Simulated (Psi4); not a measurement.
**Property calculation of SnH₃O**

SnH₃O, multiplicity 2, computed with TPSS/def2-QZVPP, UKS, core potentials def2 (Psi4 1.11).

The geometry comes from this level: PBE0-D4/def2-TZVP.

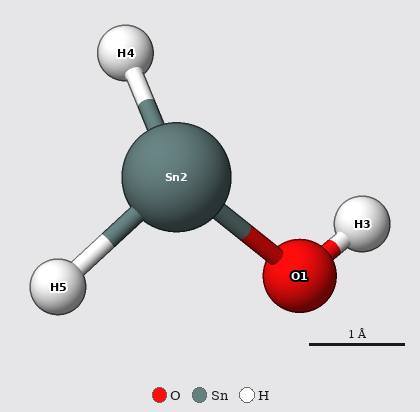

*The structure as given in the input (ball-and-stick view, seen at a tilt; atoms are numbered from 1 in the order of the input). Sticks mark near contacts.*

Bond lengths as drawn: H–O 0.96 Å, H–Sn 1.72 to 1.73 Å and O–Sn 1.98 Å.

The input (calc.dat):
```
memory 1600 MB

molecule molecule1 {
  0 2
  O      1.33679226    -1.38498028     1.62875495
  Sn     0.19747638     0.58354743    -1.33320178
  H      0.69655305    -3.08271023     1.65010885
  H     -3.03641194     0.11584021    -1.59851933
  H      0.90007655     3.62903005    -0.42499941
  units au
  symmetry c1
}

set {
  basis def2-QZVPP
  reference uks
  puream true
  scf_type df
  dft_radial_points 99
  dft_spherical_points 590
  maxiter 100
}

e, wfn = energy('tpss', return_wfn=True)
oeprop(wfn, 'DIPOLE', 'QUADRUPOLE', 'MULLIKEN_CHARGES', 'LOWDIN_CHARGES')
```

Machine: 1 thread of Intel Xeon (Sapphire Rapids), 64 GiB of memory available, shared host.

Command:
```bash
psi4 calc.dat calc.out -n 1
```

Log:
```
Psi4 1.11 release

   => Loading Basis Set <=

    Name: DEF2-QZVPP
    Role: ORBITAL
    Keyword: BASIS

    !!!  WARNING: ECP capability is in beta. Please check occupations closely.  !!!

         ---------------------------------------------------------
                                   SCF
                              UKS Reference
                        1 Threads,   1525 MiB Core
         ---------------------------------------------------------

  ==> Geometry <==

    Molecular point group: c1
    Full point group: C1

    Geometry (in Bohr), charge = 0, multiplicity = 2:

       Center              X                  Y                   Z               Mass
    ------------   -----------------  -----------------  -----------------  -----------------
         O            1.022881401366    -1.733980534519     2.594618705774    15.994914619570
         SN          -0.116434478634     0.234547175481    -0.367338024226   119.902201630000
         H            0.382642191366    -3.431710484519     2.615972605774     1.007825032230
         H           -3.350322798634    -0.233160044519    -0.632655574226     1.007825032230
         H            0.586165691366     3.280029795481     0.540864345774     1.007825032230

  Running in c1 symmetry.

  Rotational constants: A =      2.67220  B =      0.27124  C =      0.25762 [cm^-1]
  Rotational constants: A =  80110.45090  B =   8131.61567  C =   7723.16887 [MHz]
  Nuclear repulsion =   73.023538395332906

  Charge       = 0
  Multiplicity = 2
  Electrons    = 33
  Nalpha       = 17
  Nbeta        = 16

  ==> Algorithm <==

  SCF Algorithm Type is DF.
  DIIS enabled.
  MOM disabled.
  Fractional occupation disabled.
  Guess Type is SAD.
  Energy threshold   = 1.00e-06
  Density threshold  = 1.00e-06
  Integral threshold = 1.00e-12

  ==> Primary Basis <==

  Basis Set: DEF2-QZVPP
    Blend: DEF2-QZVPP
    Number of shells: 69
    Number of basis functions: 229
    Number of Cartesian functions: 281
    Spherical Harmonics?: true
    Max angular momentum: 4

  Core potential: DEF2-QZVPP
    Number of shells: 4
    Number of ECP primitives: 18
    Number of ECP core electrons: 28
    Max angular momentum: 3

  ==> DFT Potential <==

   => LibXC <=

    Version 7.1.2

   => Composite Functional: TPSS <=

    TPSS Meta-GGA XC Functional

    Deriv               =              1
    GGA                 =           TRUE
    Meta                =           TRUE

    Exchange Hybrid     =          FALSE
    MP2 Hybrid          =          FALSE

   => Exchange Functionals <=

    1.0000   XC_MGGA_X_TPSS

   => Correlation Functionals <=

    1.0000   XC_MGGA_C_TPSS

   => LibXC Density Thresholds  <==

    XC_MGGA_C_TPSS:  1.00E-15
    XC_MGGA_X_TPSS:  1.00E-15

   => Molecular Quadrature <=

    Radial Scheme          =       TREUTLER
    Pruning Scheme         =           NONE
    Nuclear Scheme         =       TREUTLER

    Blocking Scheme        =         OCTREE
    BS radius alpha        =              1
    Pruning alpha          =              1
    Radial Points          =             99
    Spherical Points       =            590
    Total Points           =         281280
    Total Blocks           =           2064
    Max Points             =            256
    Max Functions          =            226
    Weights Tolerance      =       1.00E-15

   => Loading Basis Set <=

    Name: (DEF2-QZVPP AUX)
    Role: JKFIT
    Keyword: DF_BASIS_SCF

  ==> Integral Setup <==

  DFHelper Memory: AOs need 0.147 GiB; user supplied 0.147 GiB.
  SCF_SUBTYPE=INCORE selected. In-core MEM_DF algorithm will be used.
  Using in-core AOs.

  ==> MemDFJK: Density-Fitted J/K Matrices <==

    J tasked:                   Yes
    K tasked:                    No
    wK tasked:                   No
    Memory [MiB]:               150
    Algorithm:                 Core
    Schwarz Cutoff:           1E-12
    Mask sparsity (%):       2.8070
    Fitting Condition:        1E-10

   => Auxiliary Basis Set <=

  Basis Set: (DEF2-QZVPP AUX)
    Blend: DEF2-UNIVERSAL-JKFIT
    Number of shells: 89
    Number of basis functions: 349
    Number of Cartesian functions: 462
    Spherical Harmonics?: true
    Max angular momentum: 5

  Cached 25.0% of DFT collocation blocks in 0.804 [GiB].

  Minimum eigenvalue in the overlap matrix is 3.1527186464E-04.
  Reciprocal condition number of the overlap matrix is 4.6610936742E-05.
    Using symmetric orthogonalization.

  ==> Pre-Iterations <==

  SCF Guess: Superposition of Atomic Densities via on-the-fly atomic UHF (no occupation information).

   -------------------------
    Irrep   Nso     Nmo
   -------------------------
     A        229     229
   -------------------------
    Total     229     229
   -------------------------

  ==> Iterations <==

                           Total Energy        Delta E     RMS |[F,P]|

   @DF-UKS iter SAD:  -289.83872927110963   -2.89839e+02   0.00000e+00
   @DF-UKS iter   1:  -290.78682491973007   -9.48096e-01   4.84234e-03 ADIIS/DIIS
   @DF-UKS iter   2:  -286.86663828770634    3.92019e+00   1.12192e-02 ADIIS/DIIS
   @DF-UKS iter   3:  -291.08166623723287   -4.21503e+00   2.80795e-03 ADIIS/DIIS
   @DF-UKS iter   4:  -291.25396690148506   -1.72301e-01   8.03139e-04 ADIIS/DIIS
   @DF-UKS iter   5:  -291.26087987116017   -6.91297e-03   2.66179e-04 ADIIS/DIIS
   @DF-UKS iter   6:  -291.26292521523840   -2.04534e-03   8.30612e-05 DIIS
   @DF-UKS iter   7:  -291.26305617292456   -1.30958e-04   3.04717e-05 DIIS
   @DF-UKS iter   8:  -291.26306957387402   -1.34009e-05   6.60355e-06 DIIS
   @DF-UKS iter   9:  -291.26307038755158   -8.13678e-07   9.93210e-07 DIIS
  Energy and wave function converged.

  ==> Post-Iterations <==

   Electrons on quadrature grid:
      Nalpha   =   16.9999999278 ; deviation = -7.223e-08
      Nbeta    =   15.9999999193 ; deviation = -8.066e-08
      Ntotal   =   32.9999998471 ; deviation = -1.529e-07

   @Spin Contamination Metric:   2.458013576E-03
   @S^2 Expected:                7.500000000E-01
   @S^2 Observed:                7.524580136E-01
   @S   Expected:                5.000000000E-01
   @S   Observed:                5.000000000E-01

    Orbital Energies [Eh]
    ---------------------

    Alpha Occupied:

       1A    -18.878960     2A     -4.929337     3A     -3.303403
       4A     -3.300629     5A     -3.298913     6A     -0.968786
       7A     -0.946939     8A     -0.946638     9A     -0.943900
      10A     -0.943471    11A     -0.888240    12A     -0.483252
      13A     -0.401398    14A     -0.315961    15A     -0.299172
      16A     -0.274645    17A     -0.191801

    Alpha Virtual:

      18A     -0.048288    19A     -0.005849    20A      0.007573
      21A      0.033704    22A      0.045477    23A      0.051483
      24A      0.066926    25A      0.094038    26A      0.117897
      27A      0.121316    28A      0.153949    29A      0.194752
      30A      0.216029    31A      0.223963    32A      0.251403
      33A      0.280224    34A      0.322000    35A      0.331234
      36A      0.365874    37A      0.370267    38A      0.379590
      39A      0.388143    40A      0.393625    41A      0.432443
      42A      0.470991    43A      0.490516    44A      0.504708
      45A      0.508119    46A      0.525511    47A      0.548571
      48A      0.556668    49A      0.573761    50A      0.590829
      51A      0.634566    52A      0.658495    53A      0.684270
      54A      0.765605    55A      0.775428    56A      0.794105
      57A      0.810700    58A      0.832748    59A      0.877124
      60A      0.962594    61A      1.011815    62A      1.036728
      63A      1.079491    64A      1.114168    65A      1.129311
      66A      1.138178    67A      1.144676    68A      1.164997
      69A      1.177621    70A      1.218662    71A      1.229181
      72A      1.272866    73A      1.282635    74A      1.298172
      75A      1.309260    76A      1.366229    77A      1.388400
      78A      1.427831    79A      1.457721    80A      1.483956
      81A      1.515413    82A      1.545354    83A      1.584827
      84A      1.602837    85A      1.618697    86A      1.649887
      87A      1.691117    88A      1.714346    89A      1.716763
      90A      1.741003    91A      1.820888    92A      1.870620
      93A      1.907158    94A      1.945695    95A      1.968740
      96A      2.021570    97A      2.076057    98A      2.112660
      99A      2.126343   100A      2.165576   101A      2.204701
     102A      2.221352   103A      2.238937   104A      2.285655
     105A      2.357312   106A      2.379884   107A      2.393983
     108A      2.506076   109A      2.520391   110A      2.559038
     111A      2.583413   112A      2.590364   113A      2.625796
     114A      2.632762   115A      2.646434   116A      2.682426
     117A      2.729187   118A      2.748128   119A      2.811212
     120A      2.850222   121A      2.971838   122A      3.041652
     123A      3.074905   124A      3.105117   125A      3.154054
     126A      3.204224   127A      3.299498   128A      3.348326
     129A      3.383946   130A      3.453393   131A      3.560325
     132A      3.667638   133A      3.718305   134A      3.845256
     135A      3.891747   136A      4.075661   137A      4.175959
     138A      4.290504   139A      4.343783   140A      4.395882
     141A      4.560197   142A      4.623736   143A      5.159586
     144A      5.449541   145A      5.705993   146A      5.759973
     147A      5.825858   148A      5.851545   149A      5.880189
     150A      5.901713   151A      5.919093   152A      5.924153
     153A      5.962617   154A      6.009456   155A      6.036561
     156A      6.096170   157A      6.111321   158A      6.220596
     159A      6.292530   160A      6.302110   161A      6.333569
     162A      6.417896   163A      6.445440   164A      6.602198
     165A      6.652142   166A      7.257999   167A      7.276693
     168A      7.361811   169A      7.466745   170A      7.794883
     171A      7.902982   172A      7.934547   173A      7.941512
     174A      7.947702   175A      7.971422   176A      8.018741
     177A      8.027987   178A      8.204420   179A      8.238387
     180A      8.249731   181A      8.279281   182A      8.376559
     183A      8.531287   184A      8.539476   185A      8.641924
     186A      8.657779   187A      8.681519   188A      8.695338
     189A      8.739879   190A      8.807606   191A      8.907723
     192A      8.957485   193A      9.043732   194A      9.061086
     195A      9.119395   196A      9.120335   197A      9.163128
     198A      9.198165   199A      9.261067   200A      9.297277
     201A      9.351526   202A      9.437873   203A      9.650507
     204A     10.270169   205A     10.280834   206A     10.466130
     207A     10.863288   208A     10.943990   209A     11.122305
     210A     11.150916   211A     11.289597   212A     11.294444
     213A     11.476074   214A     11.754336   215A     11.904225
     216A     12.055606   217A     12.241596   218A     12.345253
     219A     12.405470   220A     13.841473   221A     13.914880
     222A     13.975779   223A     16.761646   224A     34.526962
     225A     34.610594   226A     34.641424   227A     47.763337
     228A     72.511400   229A    254.804875

    Beta Occupied:

       1A    -18.875613     2A     -4.928004     3A     -3.300293
       4A     -3.299967     5A     -3.298476     6A     -0.965345
       7A     -0.943698     8A     -0.941889     9A     -0.940873
      10A     -0.940615    11A     -0.882501    12A     -0.472715
      13A     -0.392922    14A     -0.303884    15A     -0.283691
      16A     -0.266136

    Beta Virtual:

      17A     -0.145431    18A     -0.038556    19A      0.004468
      20A      0.025121    21A      0.040967    22A      0.053241
      23A      0.062390    24A      0.078688    25A      0.101972
      26A      0.124857    27A      0.134542    28A      0.164339
      29A      0.203714    30A      0.222916    31A      0.231935
      32A      0.259382    33A      0.285568    34A      0.326548
      35A      0.335994    36A      0.373486    37A      0.379509
      38A      0.392192    39A      0.398755    40A      0.400326
      41A      0.445885    42A      0.478955    43A      0.499665
      44A      0.514474    45A      0.526563    46A      0.550259
      47A      0.561660    48A      0.573416    49A      0.590440
      50A      0.598535    51A      0.653142    52A      0.669729
      53A      0.699479    54A      0.776925    55A      0.783351
      56A      0.807289    57A      0.818175    58A      0.842920
      59A      0.886116    60A      0.968257    61A      1.018592
      62A      1.043443    63A      1.089402    64A      1.118586
      65A      1.138488    66A      1.149104    67A      1.152570
      68A      1.172572    69A      1.187345    70A      1.230649
      71A      1.240632    72A      1.279571    73A      1.290358
      74A      1.306253    75A      1.316923    76A      1.371272
      77A      1.400303    78A      1.438992    79A      1.465899
      80A      1.495493    81A      1.524295    82A      1.553504
      83A      1.601894    84A      1.615496    85A      1.632790
      86A      1.661776    87A      1.698090    88A      1.727946
      89A      1.729212    90A      1.750879    91A      1.829552
      92A      1.880000    93A      1.918121    94A      1.955617
      95A      1.977267    96A      2.032125    97A      2.083254
      98A      2.122866    99A      2.138155   100A      2.173424
     101A      2.213042   102A      2.230909   103A      2.246036
     104A      2.294799   105A      2.369860   106A      2.394405
     107A      2.404825   108A      2.519706   109A      2.526079
     110A      2.566013   111A      2.590365   112A      2.599733
     113A      2.633443   114A      2.640393   115A      2.656063
     116A      2.690305   117A      2.735544   118A      2.758743
     119A      2.815533   120A      2.855669   121A      2.979652
     122A      3.046551   123A      3.083140   124A      3.112092
     125A      3.161236   126A      3.212541   127A      3.308314
     128A      3.357095   129A      3.390373   130A      3.461034
     131A      3.567636   132A      3.674163   133A      3.724329
     134A      3.852328   135A      3.896202   136A      4.082975
     137A      4.185190   138A      4.296887   139A      4.348314
     140A      4.402218   141A      4.566427   142A      4.628532
     143A      5.168510   144A      5.455106   145A      5.716188
     146A      5.784366   147A      5.840834   148A      5.853148
     149A      5.885931   150A      5.907079   151A      5.925829
     152A      5.931643   153A      5.975345   154A      6.022050
     155A      6.058344   156A      6.110155   157A      6.139034
     158A      6.250977   159A      6.317876   160A      6.329492
     161A      6.358030   162A      6.450800   163A      6.468116
     164A      6.606639   165A      6.657621   166A      7.262402
     167A      7.282245   168A      7.366005   169A      7.470899
     170A      7.801089   171A      7.906775   172A      7.942509
     173A      7.951632   174A      7.961086   175A      7.975019
     176A      8.025068   177A      8.035743   178A      8.210040
     179A      8.240254   180A      8.252249   181A      8.300570
     182A      8.386445   183A      8.533782   184A      8.544943
     185A      8.659334   186A      8.673252   187A      8.700179
     188A      8.712290   189A      8.747841   190A      8.814180
     191A      8.913760   192A      8.964481   193A      9.050786
     194A      9.066002   195A      9.128481   196A      9.130440
     197A      9.172318   198A      9.209234   199A      9.271372
     200A      9.300495   201A      9.356107   202A      9.444215
     203A      9.655543   204A     10.277564   205A     10.287989
     206A     10.474038   207A     10.871786   208A     10.952087
     209A     11.132692   210A     11.161521   211A     11.299373
     212A     11.304502   213A     11.485621   214A     11.764435
     215A     11.913394   216A     12.062172   217A     12.254575
     218A     12.351822   219A     12.417102   220A     13.853334
     221A     13.926580   222A     13.986645   223A     16.777445
     224A     34.529702   225A     34.610724   226A     34.641394
     227A     47.768912   228A     72.512418   229A    254.810896

    Final Occupation by Irrep:
              A
    DOCC [    16 ]
    SOCC [     1 ]
    NA   [    17 ]
    NB   [    16 ]

  @DF-UKS Final Energy:  -291.26307038755158

   => Energetics <=

    Nuclear Repulsion Energy =             73.0235383953329062
    One-Electron Energy =                -627.3637752747406466
    Two-Electron Energy =                 290.7483447193869779
    DFT Exchange-Correlation Energy =     -27.6711782275308344
    Empirical Dispersion Energy =           0.0000000000000000
    VV10 Nonlocal Energy =                  0.0000000000000000
    Total Energy =                       -291.2630703875515792

  UHF NO Occupations:
  HONO-2 :   15  A 1.9997104
  HONO-1 :   16  A 1.9993989
  HONO-0 :   17  A 1.0000000
  LUNO+0 :   18  A 0.0006011
  LUNO+1 :   19  A 0.0002896
  LUNO+2 :   20  A 0.0001512
  LUNO+3 :   21  A 0.0000896

Computation Completed

Properties will be evaluated at   0.000000,   0.000000,   0.000000 [a0]

Properties computed using the SCF density matrix

 Multipole Moments:

 ------------------------------------------------------------------------------------
     Multipole            Electronic (a.u.)      Nuclear  (a.u.)        Total (a.u.)
 ------------------------------------------------------------------------------------

 L = 1.  Multiply by 2.5417464519 to convert [e a0] to [Debye]
 Dipole X            :         -3.5037434            3.2399778           -0.2637657
 Dipole Y            :          8.8607061           -9.0966471           -0.2359410
 Dipole Z            :        -15.6826087           15.1996945           -0.4829142
 Magnitude           :                                                    0.5987041

 ------------------------------------------------------------------------------------

	total time  =        167 seconds =       2.78 minutes

Properties will be evaluated at   0.000000,   0.000000,   0.000000 [a0]
OEProp: No title given, name of density matrix used for the following properties is 'SCF alpha density'

 Multipole Moments:

 ------------------------------------------------------------------------------------
     Multipole            Electronic (a.u.)      Nuclear  (a.u.)        Total (a.u.)
 ------------------------------------------------------------------------------------

 L = 1.  Multiply by 2.5417464519 to convert [e a0] to [Debye]
 Dipole X            :         -3.5037434            3.2399778           -0.2637657
 Dipole Y            :          8.8607061           -9.0966471           -0.2359410
 Dipole Z            :        -15.6826087           15.1996945           -0.4829142
 Magnitude           :                                                    0.5987041

 L = 2.  Multiply by 1.3450342976 to convert [e a0^2] to [Debye ang]
 Quadrupole XX       :        -45.6172920           20.3832127          -25.2340792
 Quadrupole XY       :         13.9462130          -13.3993727            0.5468403
 Quadrupole XZ       :        -26.8269360           25.6104736           -1.2164624
 Quadrupole YY       :        -69.5645851           47.8533762          -21.7112090
 Quadrupole YZ       :         44.1447554          -44.9433242           -0.7985688
 Quadrupole ZZ       :        -89.7558057           64.3610887          -25.3947170
 Traceless XX        :         22.6952690          -23.8160131           -1.1207442
 Traceless YY        :         -1.2520242            3.6541503            2.4021261
 Traceless ZZ        :        -21.4432448           20.1618629           -1.2813819

 ------------------------------------------------------------------------------------
  Mulliken Charges: (a.u.)
   Center  Symbol    Alpha    Beta     Spin     Total
       1     O     4.34112  4.23854  0.10258 -0.57967
       2    SN    10.98858 10.31288  0.67570  0.69854
       3     H     0.39566  0.39748 -0.00182  0.20686
       4     H     0.64378  0.52367  0.12010 -0.16745
       5     H     0.63086  0.52742  0.10344 -0.15828

   Total alpha = 17.00000, Total beta = 16.00000, Total charge = -0.00000

  Lowdin Charges: (a.u.)
   Center  Symbol    Alpha    Beta     Spin     Total
       1     O     3.85739  3.76181  0.09558  0.38080
       2    SN    11.19667 10.44909  0.74758  0.35425
       3     H     0.72441  0.70997  0.01444 -0.43438
       4     H     0.61462  0.53934  0.07529 -0.15396
       5     H     0.60691  0.53980  0.06711 -0.14671

  Total alpha = 17.00000, Total beta = 16.00000, Total charge = -0.00000

    Psi4 run time: 0:02:47.82
```

Results in brief:

- outcome: converged
- total energy: −291.263070 hartree
- basis functions: 229
- ⟨S²⟩: 0.752
- dipole moment: 1.52 D
- wall time: 2.8 min
- peak memory: 1.2 GiB
